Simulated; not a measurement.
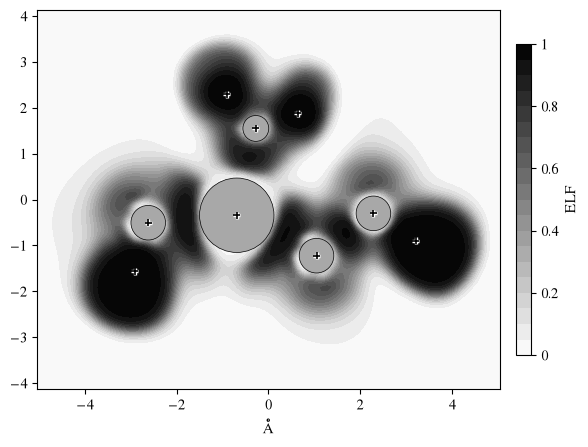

The ELF on a plane through atoms (crosses mark nuclei in the plane; grey discs cover the cores).

These are results of an electronic-structure code, isolated molecule in a Gaussian basis; Kohn-Sham density functional theory, functional PBE0, not measurements.

Candidates:
A. C$_{3}$H$_{10}$AlO (charge +1)
B. FHO$_{2}$SeSi
C. CHCaFO

**Which system is this?**

Candidate A: C$_{3}$H$_{10}$AlO on the plane of atoms H14, O5 and H15, which holds C, Al, O and H. C–C (1.55 Å): the ELF peaks at about 0.95 between the atoms, as expected for a shared electron pair. C–Al (1.94 Å): the ELF peaks at about 0.95 between the atoms: a polar covalent bond.

Run times: 3 timed runs behind this (inputs of 5 to 15 atoms) needed 4.8 to 18 s of wall time each, on 1 to 2 threads of Arm Neoverse V1 or Arm Neoverse V2. The hosts were shared, so the times are rough. The program was a development build.
